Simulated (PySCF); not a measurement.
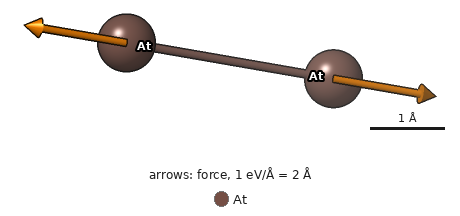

Starting geometry of At2 (charge +1, multiplicity 4) with the computed forces as orange arrows. A ball-and-stick model, seen at a tilt.

Method: PySCF 2.14.0, UKS r2SCAN, At def2-SVP with ECP60; non-relativistic Hamiltonian with scalar-relativistic core potentials; density fitting.

The input:
```
mol = gto.M(atom='''
At     0.00000     0.00000     1.50000
At     0.00000     0.00000    -1.50000''',
    basis={'At': 'def2-SVP'},
    ecp={'At': 'def2-SVP'},
    charge=1, spin=3)
mf = dft.UKS(mol, xc='R2SCAN')
mf.grids.atom_grid = (50, 194)  # f atoms: at least (60, 302), unpruned
mf = mf.density_fit()  # At def2-universal-JKFIT
mf.conv_tol = 1e-08; mf.max_cycle = 55
mf.kernel(dm0)
# quasi-Newton relaxation in Cartesian coordinates to a largest gradient under 0.00045 Eh/bohr, steps kept in the point group
```

Command:
```bash
OMP_NUM_THREADS=2 python run.py
```

### Is this structure relaxed? If not, where do the atoms go?

It isn't relaxed: the largest force vector, on At atoms, is 0.75 eV/Å. The atoms end up moving mostly along the starting forces (cosine between the two patterns 1.00). After 3 geometry steps the energy has fallen by 4.33 kJ/mol. Largest force component: 0.75 eV/Å at the start, 0.005 eV/Å at the end. The largest moves after the best rigid fit, 0.065 Å, are those of At1 and At2. Some distances before and after: At1–At2 3.000 → 3.130 Å.

Cost: the PySCF run behind this (2 atoms in its input) took 5.4 s on 2 threads of Arm Neoverse V1. The host was shared with other jobs.
